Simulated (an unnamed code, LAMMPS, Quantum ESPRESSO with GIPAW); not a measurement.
# Melt-quench, DFT and GIPAW on a model amorphous hafnia, part 2 of 3

LAMMPS, the unnamed code and Quantum ESPRESSO with GIPAW; PBE.

So far: Making the glass; Relaxing the model.

**2. Relaxing the model (continued)**

Level of this step: DFT, PBE, plane waves, PAW, scalar-relativistic, relaxation; PAW set soft_1 (unnamed code).

Step by step (22 of 29):

| step | energy less that of the first step (eV) | largest force component (eV/Å) | pressure (GPa) | volume (Å³) |
| --- | --- | --- | --- | --- |
| 1 | 0.0000 | 1.8294 | -4.42 | 379.64 |
| 2 | -1.2085 | 1.0162 | 0.96 | 369.33 |
| 4 | -2.1670 | 0.2079 | 0.33 | 377.34 |
| 5 | -2.3270 | 0.2098 | 0.06 | 384.03 |
| 6 | -2.3234 | 0.7820 | 0.19 | 388.88 |
| 8 | -2.7056 | 0.5912 | 0.16 | 393.10 |
| 9 | -2.8814 | 0.1811 | 0.10 | 394.47 |
| 10 | -2.9841 | 0.1812 | 0.06 | 393.98 |
| 12 | -3.2080 | 0.3249 | 0.10 | 392.90 |
| 13 | -3.3799 | 0.3735 | 0.10 | 393.19 |
| 14 | -3.6652 | 0.2744 | -0.16 | 391.69 |
| 16 | -3.9997 | 0.5870 | 0.41 | 383.14 |
| 17 | -4.1996 | 0.5081 | 0.17 | 380.20 |
| 18 | -4.3824 | 0.1387 | -0.09 | 377.27 |
| 20 | -4.4766 | 0.0774 | -0.03 | 376.79 |
| 21 | -4.4791 | 0.0155 | -0.01 | 376.71 |
| 22* | -5.0534 | 0.0391 | 1.86 | 376.71 |
| 24 | -5.1955 | 0.0746 | 0.06 | 385.44 |
| 25 | -5.1988 | 0.0415 | 0.02 | 385.36 |
| 26 | -5.1987 | 0.0117 | 0.01 | 385.56 |
| 28 | -5.2488 | 0.0123 | 0.03 | 386.44 |
| 29* | -5.2520 | 0.0125 | 0.04 | 386.44 |

Relaxation steps marked * repeat the geometry before them on a plane-wave basis chosen anew for their cell, so energy and pressure can jump there. Other such steps can lie between the rows shown.

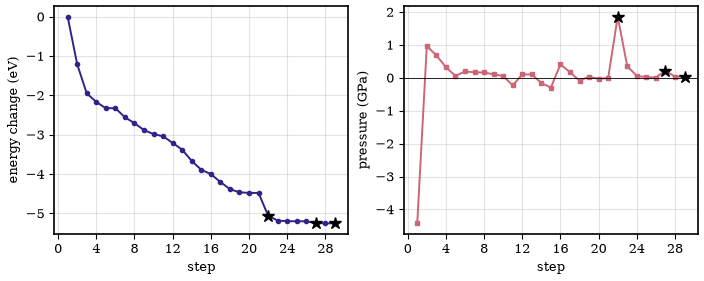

Energy and pressure along the relaxation. Stars mark steps on a basis chosen anew.

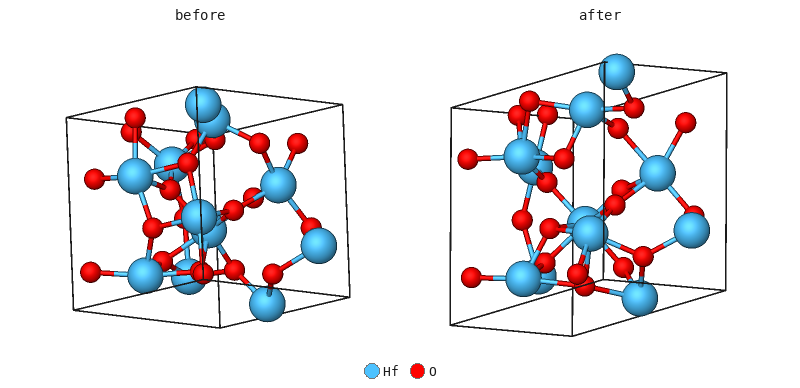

The structure before and after the relaxation, drawn at the same scale. Bonds to atoms that aren't drawn are left out.

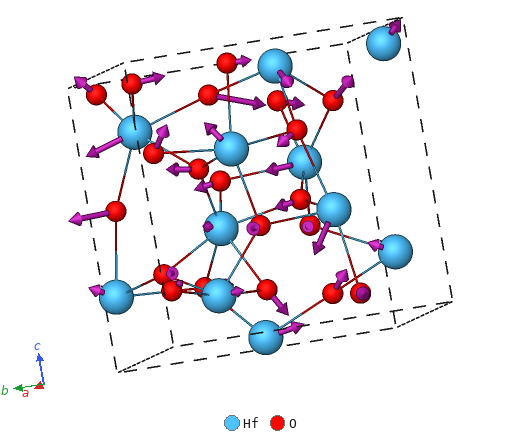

Displacements in the relaxation, scaled, measured against the changing cell; the longest in the cell stands for 1.35 Å. Bonds to atoms that aren't drawn are left out. Some periodic images of atoms are drawn too.

| cell as run | before | after | change |
| --- | --- | --- | --- |
| a (Å) | 7.241 | 5.803 | -19.9 % |
| b (Å) | 7.241 | 8.271 | +14.2 % |
| c (Å) | 7.241 | 8.126 | +12.2 % |
| α (°) | 90.00 | 96.02 | +6.7 % |
| β (°) | 90.00 | 88.55 | -1.6 % |
| γ (°) | 90.00 | 94.80 | +5.3 % |
| volume (Å³/atom) | 12.65 | 12.88 | +1.8 % |

The atoms that moved most (Å, as changes of fractional coordinates times the final cell):

| atom | dx | dy | dz | length |
| --- | --- | --- | --- | --- |
| O30 | 0.096 | -1.275 | -0.426 | 1.348 |
| O19 | -0.281 | 1.150 | -0.063 | 1.186 |
| O11 | -0.964 | -0.316 | 0.399 | 1.090 |
| Hf5 | 0.409 | 0.954 | -0.293 | 1.079 |
| Hf8 | 0.412 | 0.438 | -0.767 | 0.975 |
| Hf7 | -0.743 | -0.075 | -0.468 | 0.881 |
| O22 | 0.489 | -0.727 | -0.015 | 0.876 |
| Hf3 | 0.524 | 0.635 | -0.022 | 0.824 |

The relaxed structure:

```xyz
30
Lattice="5.7954 -0.2833 0.0768 -0.2833 8.2555 -0.4296 0.0768 -0.4296 8.1138" Properties=species:S:1:pos:R:3 pbc="T T T"
Hf    0.7980   -0.2794    7.8286
Hf    4.5788    3.1218    0.2167
Hf    5.0009    2.3506    4.8269
Hf    0.9847    5.3529    5.5712
Hf    3.7064    7.6775    5.7919
Hf    3.7101    5.0240    3.2234
Hf    1.7939    2.5425    6.9474
Hf    1.8509    2.6946    2.3286
Hf    4.2606    8.3257    1.8446
Hf    1.2108    5.7587    1.0522
O     2.3793    0.6035    6.7585
O     2.8192    6.0545    4.8782
O     2.5753    3.9141    0.6175
O     4.3133    7.5493    7.8020
O     5.1520    4.5319    4.5550
O     0.6559    2.1536    0.6024
O     1.2157    3.2835    5.1740
O    -0.1419    7.0805    5.6365
O     3.8282    8.6253    3.9583
O     0.2769    7.5966    1.3108
O     1.6490    4.6857    2.8157
O     5.1022    4.5477    1.6482
O     5.9992    1.5428    3.1827
O     0.4557    4.2169    7.4161
O     1.7662    6.3290    7.3403
O     3.5001    1.6488    1.4487
O     5.4854    1.2325    6.5957
O     3.1124    6.6543    1.9753
O     3.4274    3.0143    3.5954
O     3.7240    3.0147    6.5050
```

**3. Electric field gradients**

Quadrupolar couplings follow from the ground-state density, with its shape near the nuclei restored by PAW, so they come from a single point.

This step: DFT, PBE, plane waves, PAW, scalar-relativistic, field gradients; PAW set soft_1, on the relaxed atoms.

input.yaml reads:

```yaml
crystal:
  lattice:
    - [5.79537643, -0.28328511, 0.07675305]
    - [-0.28328511, 8.2554629, -0.42962846]
    - [0.07675305, -0.42962846, 8.11381003]
  atoms:
    - { symbol: Hf, position: [0.1259351, 0.02068791, 0.96474791] }
    - { symbol: Hf, position: [0.80949388, 0.40804395, 0.04065798] }
[... 22 atom lines left out ...]
    - { symbol: O, position: [0.33268358, 0.82726155, 0.94532298] }
    - { symbol: O, position: [0.61275409, 0.23036766, 0.18494446] }
    - { symbol: O, position: [0.94666753, 0.22423461, 0.81581123] }
    - { symbol: O, position: [0.57439055, 0.84045698, 0.28251319] }
    - { symbol: O, position: [0.60535209, 0.40979016, 0.45909691] }
    - { symbol: O, position: [0.65277635, 0.43016365, 0.81832597] }
  symmetry: { detect: false }
kpoints:
  mp_grid: { grid: [2, 2, 2] }
scf:
  occupations: { method: fixed }
hamiltonian:
  xc: pbe
  pseudopotentials: { kind: paw, frozen_core: stored, paw: { folder: soft_1 } }
output:
  forces: true
  stress: true
  efg: { quadrupole_moments_barn: { Hf: 3.365, O: -0.02558 } }
  write_density: true
  write_potential: true
  elf: true
  volumetric_format: npy
```

Launch:

```
dft run input.yaml --threads 4 --pin off --max-ram 16384MiB --backend cpu --events-out ev --progress --plain --runs-dir out
```

Numbers of over 12 decimals in the logs are rounded to 6 here.

Log:

```text
[... set-up, SCF cycles and energies left out ...]
--- PAW observables at the nuclei: V_zz in 10²¹ V/m², potentials from the cell's mean, atoms counted from 1 ---
  atom   1  Hf V_zz =   -30.695627   η = 0.5017   by run symmetry: not_imposed   C_q = -2497.5601 MHz
            electrostatic potential = -14182.229839 V   contact ρ = none
  atom   2  Hf V_zz =   +14.699286   η = 0.5154   by run symmetry: not_imposed   C_q = +1196.0124 MHz
            electrostatic potential = -14181.465636 V   contact ρ = none
  atom   3  Hf V_zz =    +8.525722   η = 0.9093   by run symmetry: not_imposed   C_q = +693.6982 MHz
            electrostatic potential = -14182.131652 V   contact ρ = none
  atom   4  Hf V_zz =   +31.936383   η = 0.9082   by run symmetry: not_imposed   C_q = +2598.5146 MHz
            electrostatic potential = -14181.829775 V   contact ρ = none
  atom   5  Hf V_zz =   +26.162053   η = 0.5249   by run symmetry: not_imposed   C_q = +2128.6843 MHz
            electrostatic potential = -14181.875033 V   contact ρ = none
  atom   6  Hf V_zz =   -40.164515   η = 0.6948   by run symmetry: not_imposed   C_q = -3267.9993 MHz
            electrostatic potential = -14182.017924 V   contact ρ = none
  atom   7  Hf V_zz =   +13.993059   η = 0.2404   by run symmetry: not_imposed   C_q = +1138.5500 MHz
            electrostatic potential = -14182.254223 V   contact ρ = none
  atom   8  Hf V_zz =   -32.559378   η = 0.8974   by run symmetry: not_imposed   C_q = -2649.2048 MHz
            electrostatic potential = -14181.974622 V   contact ρ = none
  atom   9  Hf V_zz =   -14.997163   η = 0.4105   by run symmetry: not_imposed   C_q = -1220.2493 MHz
            electrostatic potential = -14181.797926 V   contact ρ = none
  atom  10  Hf V_zz =   -24.951177   η = 0.0805   by run symmetry: not_imposed   C_q = -2030.1610 MHz
            electrostatic potential = -14181.510212 V   contact ρ = none
  atom  11  O  V_zz =    +2.184848   η = 0.5011   by run symmetry: not_imposed   C_q = -1.3514 MHz
            electrostatic potential = -627.945816 V   contact ρ = none
  atom  12  O  V_zz =    -3.257656   η = 0.4084   by run symmetry: not_imposed   C_q = +2.0149 MHz
            electrostatic potential = -627.810384 V   contact ρ = none
  atom  13  O  V_zz =    +1.905993   η = 0.4243   by run symmetry: not_imposed   C_q = -1.1789 MHz
            electrostatic potential = -627.839463 V   contact ρ = none
  atom  14  O  V_zz =    +3.510421   η = 0.9763   by run symmetry: not_imposed   C_q = -2.1713 MHz
            electrostatic potential = -628.647509 V   contact ρ = none
  atom  15  O  V_zz =    -3.045519   η = 0.2398   by run symmetry: not_imposed   C_q = +1.8837 MHz
            electrostatic potential = -628.461021 V   contact ρ = none
  atom  16  O  V_zz =    +2.859338   η = 0.5816   by run symmetry: not_imposed   C_q = -1.7686 MHz
            electrostatic potential = -627.725961 V   contact ρ = none
  atom  17  O  V_zz =    +2.354938   η = 0.5038   by run symmetry: not_imposed   C_q = -1.4566 MHz
            electrostatic potential = -628.238871 V   contact ρ = none
  atom  18  O  V_zz =    -2.069479   η = 0.8766   by run symmetry: not_imposed   C_q = +1.2800 MHz
            electrostatic potential = -628.107870 V   contact ρ = none
  atom  19  O  V_zz =    -3.349453   η = 0.4654   by run symmetry: not_imposed   C_q = +2.0717 MHz
            electrostatic potential = -628.329143 V   contact ρ = none
  atom  20  O  V_zz =    -3.465282   η = 0.2975   by run symmetry: not_imposed   C_q = +2.1434 MHz
            electrostatic potential = -627.827029 V   contact ρ = none
  atom  21  O  V_zz =    -2.289366   η = 0.2643   by run symmetry: not_imposed   C_q = +1.4160 MHz
            electrostatic potential = -628.126068 V   contact ρ = none
  atom  22  O  V_zz =    -3.969311   η = 0.1242   by run symmetry: not_imposed   C_q = +2.4551 MHz
            electrostatic potential = -628.063485 V   contact ρ = none
  atom  23  O  V_zz =    -2.083103   η = 0.1960   by run symmetry: not_imposed   C_q = +1.2884 MHz
            electrostatic potential = -628.343403 V   contact ρ = none
  atom  24  O  V_zz =    +2.289242   η = 0.0024   by run symmetry: not_imposed   C_q = -1.4159 MHz
            electrostatic potential = -627.681632 V   contact ρ = none
  atom  25  O  V_zz =    +1.414796   η = 0.8874   by run symmetry: not_imposed   C_q = -0.8751 MHz
            electrostatic potential = -628.063656 V   contact ρ = none
  atom  26  O  V_zz =    -4.486571   η = 0.4029   by run symmetry: not_imposed   C_q = +2.7750 MHz
            electrostatic potential = -628.013471 V   contact ρ = none
  atom  27  O  V_zz =    +2.394841   η = 0.9016   by run symmetry: not_imposed   C_q = -1.4813 MHz
            electrostatic potential = -628.102196 V   contact ρ = none
  atom  28  O  V_zz =    -4.285327   η = 0.7651   by run symmetry: not_imposed   C_q = +2.6506 MHz
            electrostatic potential = -628.225500 V   contact ρ = none
  atom  29  O  V_zz =    +3.523476   η = 0.9200   by run symmetry: not_imposed   C_q = -2.1793 MHz
            electrostatic potential = -628.313923 V   contact ρ = none
  atom  30  O  V_zz =    -2.307213   η = 0.2147   by run symmetry: not_imposed   C_q = +1.4271 MHz
            electrostatic potential = -628.250686 V   contact ρ = none
--- Band table (eV; the first three rows and the last of 8) ---
[...]
```

Run time: 24 s. Hardware: 4 threads of Arm Neoverse V2, shared host; peak memory 2 GiB; 95 s of CPU time.

The largest coupling is 3268.0 MHz, on Hf6 (Hf[6]).

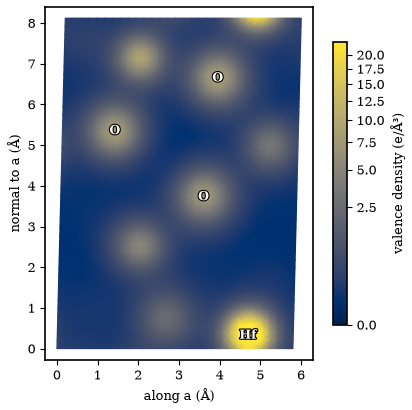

Valence density in the ac plane at fractional y = 0.430, with atoms of Hf and O within 0.2 Å of it. It is the smooth field of the valence electrons, not physical close to the nuclei. The colour scale is stretched toward low values.

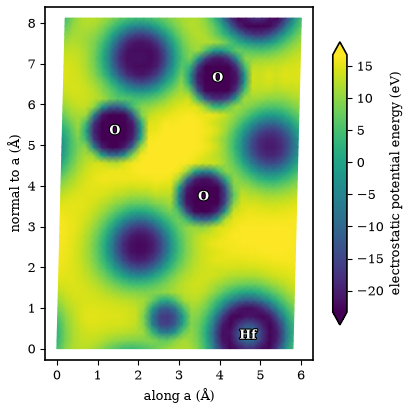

Electrostatic potential energy in the ac plane at fractional y = 0.430, with atoms of Hf and O within 0.2 Å of it. With pseudopotentials it is smooth inside the atoms' cores, unlike the true potential.

**4. Ground state in pw.x**

gipaw.x reads the ground state of pw.x, so the SCF is repeated there with files that carry the core reconstruction and a tight threshold.

A patched development version of Quantum ESPRESSO. The PAW files were made with ld1.x from the pslibrary 1.0.0 recipes, with GIPAW reconstruction switched on.

scf.in reads:

```
&control
  calculation = 'scf'
  prefix = 'x'
  outdir = './tmp/'
  pseudo_dir = './'
/
&system
  ibrav = 0
  nat = 30
  ntyp = 2
  ecutwfc = 50
  ecutrho = 330
  nbnd = 120
  nosym = .true.
/
&electrons
  conv_thr = 1.0d-09
  mixing_beta = 0.7
  electron_maxstep = 100
/
ATOMIC_SPECIES
  Hf 178.490 Hf.pbe-spn-kjpaw_psl.1.0.0-gipaw.UPF
  O 15.999 O.pbe-n-kjpaw_psl.1.0.0-gipaw.UPF
CELL_PARAMETERS angstrom
  5.79537643 -0.28328511 0.07675305
  -0.28328511 8.25546290 -0.42962846
  0.07675305 -0.42962846 8.11381003
ATOMIC_POSITIONS crystal
  Hf 0.12593510 0.02068791 0.96474791
  Hf 0.80949388 0.40804395 0.04065798
  Hf 0.87181478 0.34612750 0.60497956
  Hf 0.19421530 0.69261427 0.72147357
  Hf 0.67800715 0.99281116 0.75998887
  Hf 0.66648936 0.65358422 0.42557800
  Hf 0.31578868 0.36422529 0.87254577
  Hf 0.33265493 0.35356844 0.30256754
  Hf 0.78282621 1.04970755 0.27551315
  Hf 0.24165357 0.71445056 0.16522536
  O 0.40586278 0.13053693 0.83604104
  O 0.51635400 0.78431036 0.63786100
  O 0.46728098 0.49525390 0.09790389
  O 0.77949412 0.99360650 1.00681311
  O 0.91108261 0.61066630 0.58510566
  O 0.12520501 0.26970712 0.08733654
  O 0.22253775 0.43966210 0.65885692
  O 0.00952346 0.89662093 0.74206341
  O 0.70705061 1.09712078 0.53924831
  O 0.09066606 0.93423960 0.21015987
  O 0.30877740 0.59773655 0.37576093
  O 0.90642913 0.59374232 0.22599628
  O 1.04182116 0.24320066 0.39527684
  O 0.09366079 0.56308849 0.94293876
  O 0.33268358 0.82726155 0.94532298
  O 0.61275409 0.23036766 0.18494446
  O 0.94666753 0.22423461 0.81581123
  O 0.57439055 0.84045698 0.28251319
  O 0.60535209 0.40979016 0.45909691
  O 0.65277635 0.43016365 0.81832597
K_POINTS automatic
  2 2 2 1 1 1
```

Launch:

```
mpirun -np 4 pw.x -nk 2 -in scf.in > scf.out
```

Log:

```text
bravais-lattice index     =            0
     lattice parameter (alat)  =      10.9657  a.u.
     unit-cell volume          =    2607.8425 (a.u.)^3
     number of atoms/cell      =           30
     number of atomic types    =            2
     number of electrons       =       240.00
     number of Kohn-Sham states=          120
     kinetic-energy cutoff     =      50.0000  Ry
     charge density cutoff     =     330.0000  Ry
     scf convergence threshold =      1.0E-09
     mixing beta               =       0.7000
     number of iterations used =            8  plain     mixing
     Exchange-correlation= SLA-PW-PBX-PBC
                           (   1   4   3   4   0   0   0)
[...]
Hf               12.00   178.49000     Hf( 1.00)
     O                 6.00    15.99900     O ( 1.00)

     No symmetry found
[...]
number of k points=     4
[...]
Dense  grid:   263987 G-vectors     FFT dimensions: (  64,  96,  90)

     Smooth grid:   124561 G-vectors     FFT dimensions: (  50,  72,  72)

     Initial potential from superposition of free atoms

     starting charge     239.9806, renormalised to     240.0000
     Starting wfcs are  180 randomized atomic wfcs

     Self-consistent Calculation

     iteration #  1     ecut=    50.00 Ry     beta= 0.70
     Davidson diagonalization with overlap
     ethr =  1.00E-02,  avg # of iterations =  1.0

     total energy              =   -7793.08689563 Ry
     estimated scf accuracy    <      12.10596851 Ry

     iteration #  2     ecut=    50.00 Ry     beta= 0.70
     Davidson diagonalization with overlap
     ethr =  5.04E-03,  avg # of iterations =  6.0

     total energy              =   -7797.90130827 Ry
     estimated scf accuracy    <      16.21018774 Ry

     iteration #  3     ecut=    50.00 Ry     beta= 0.70
     Davidson diagonalization with overlap
     ethr =  5.04E-03,  avg # of iterations =  2.0

     total energy              =   -7797.74446088 Ry
     estimated scf accuracy    <       2.90302866 Ry

     iteration #  4     ecut=    50.00 Ry     beta= 0.70
     Davidson diagonalization with overlap
     ethr =  1.21E-03,  avg # of iterations =  6.0

     total energy              =   -7800.26234664 Ry
     estimated scf accuracy    <       1.98256317 Ry

     iteration #  5     ecut=    50.00 Ry     beta= 0.70
     Davidson diagonalization with overlap
     ethr =  8.26E-04,  avg # of iterations =  1.0

     total energy              =   -7799.92882021 Ry
     estimated scf accuracy    <       0.98457526 Ry

     iteration #  6     ecut=    50.00 Ry     beta= 0.70
     Davidson diagonalization with overlap
     ethr =  4.10E-04,  avg # of iterations =  2.0

     total energy              =   -7800.03772063 Ry
     estimated scf accuracy    <       0.18618503 Ry

[...]
total energy              =   -7800.14244089 Ry
[...]
iteration # 29     ecut=    50.00 Ry     beta= 0.70
     Davidson diagonalization with overlap
     ethr =  4.46E-12,  avg # of iterations =  6.2

     total energy              =   -7800.14244090 Ry
     estimated scf accuracy    <          1.5E-09 Ry

     iteration # 30     ecut=    50.00 Ry     beta= 0.70
     Davidson diagonalization with overlap
     ethr =  6.34E-13,  avg # of iterations =  7.2

     total energy              =   -7800.14244090 Ry
     estimated scf accuracy    <          1.3E-09 Ry

     iteration # 31     ecut=    50.00 Ry     beta= 0.70
     Davidson diagonalization with overlap
     ethr =  5.62E-13,  avg # of iterations =  2.0

     End of self-consistent calculation
     [one-electron energies left out]

!    total energy              =   -7800.14244090 Ry
     total all-electron energy =   -304584.699347 Ry
     estimated scf accuracy    <          6.5E-10 Ry

     The total energy is the sum of the following terms:
     one-electron contribution =    -543.98620967 Ry
     hartree contribution      =     412.93173200 Ry
     xc contribution           =    -564.96030583 Ry
     ewald contribution        =   -1170.39475347 Ry
     one-center paw contrib.   =   -5933.73290392 Ry

     convergence has been achieved in  31 iterations
[...]
JOB DONE.
```

(Part 2 of 3 ends here.)

[Banner, clock, file and message-heading lines were taken out of the pw.x and gipaw.x logs.]

[Logs are printed without paths, hosts, clocks, repeated set-up lines and the standing remarks that a program may print on its own settings, such as how far it seeks lower states.]

[Hosts, paths, dates, database ids (printed as entryN), source tags and the programs' standing remarks are cut or masked in the printed files.]

[Where a shifted k mesh is named, it is that of the shielding runs; field gradients and relaxations by the unnamed code can have run on the unshifted mesh.]

[This study's Quantum ESPRESSO runs used a patched development version (8.0dev).]
